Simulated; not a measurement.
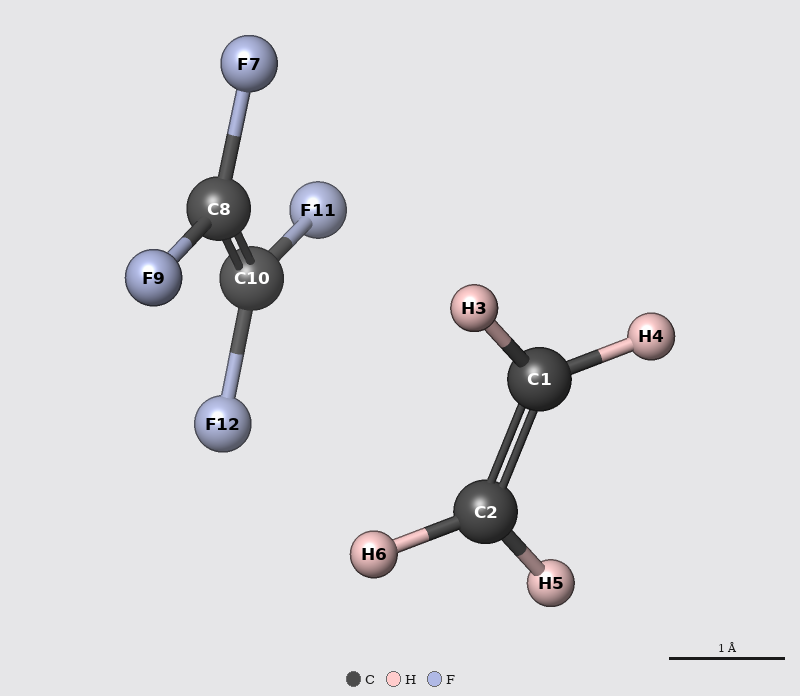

Numbered structure. Computed geometry: PBE0-D4/def2-TZVP optimisation. No frequency run is at hand to confirm it as a minimum.

Give the bond lengths.

```json
{"bond": "C1–C2", "length (Å)": "1.323", "order": "double"}
{"bond": "C1–H3", "length (Å)": "1.085", "order": "single"}
{"bond": "C1–H4", "length (Å)": "1.085", "order": "single"}
{"bond": "C2–H5", "length (Å)": "1.085", "order": "single"}
{"bond": "C2–H6", "length (Å)": "1.085", "order": "single"}
{"bond": "F7–C8", "length (Å)": "1.311", "order": "single"}
{"bond": "C8–F9", "length (Å)": "1.311", "order": "single"}
{"bond": "C8–C10", "length (Å)": "1.318", "order": "double"}
{"bond": "C10–F11", "length (Å)": "1.311", "order": "single"}
{"bond": "C10–F12", "length (Å)": "1.310", "order": "single"}
```

The PBE0-D4/def2-TZVP relaxation behind this (12 atoms in its input) needed 26 s (wall time) on one NVIDIA H100 GPU, with 2 threads of AMD EPYC 7R13. The host and GPU were shared, and the program was a development build.
